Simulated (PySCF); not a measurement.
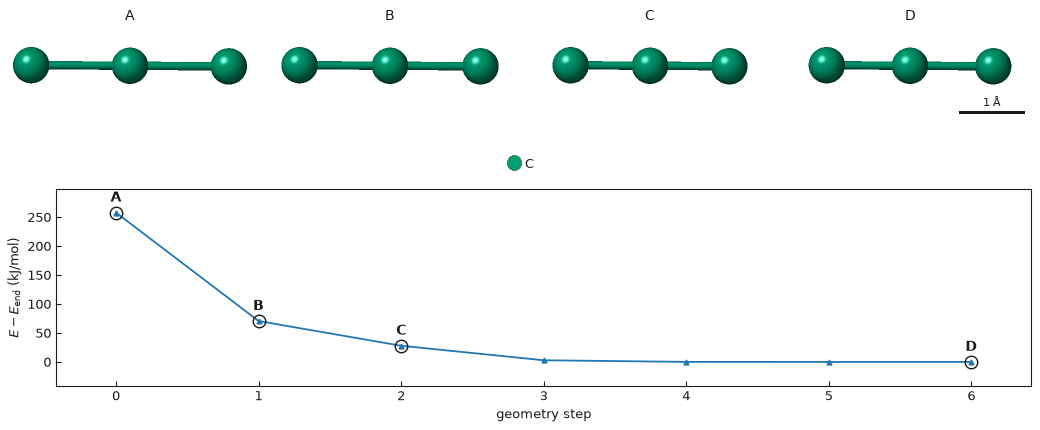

Frames of a relaxation of C3, marked on the history of the run. A ball-and-stick model, seen face on.

The start comes from MMFF94s.

Computed with PBE0-D3(BJ)/def2-SVP geometry optimisation, gas phase (PySCF 2.14.0, density-fitted response routines). 

Q: Describe the path.

A: The largest moves after the best rigid fit, 0.24 Å, are those of C atoms. Near-neighbour distances that change, for instance: C–C 1.540 → 1.297 Å. After 6 geometry steps the energy has fallen by 257.8 kJ/mol. From step 0 to 1: C atoms move most (0.13 Å), energy −187.1 kJ/mol. From step 1 to 2: C atoms move most (0.17 Å), energy −42.7 kJ/mol. From step 2 to 6: C atoms move most (0.06 Å), energy −28.0 kJ/mol.

| step | E − E(0), kJ/mol |
| --- | --- |
| 0 | 0.00 |
| 1 | -187.14 |
| 2 | -229.81 |
| 3 | -254.87 |
| 4 | -257.68 |
| 5 | -257.77 |
| 6 | -257.77 |

The PBE0-D3(BJ)/def2-SVP geometry optimisation behind this (3 atoms in its input) needed 2.6 s of wall time on one thread (processor not recorded).
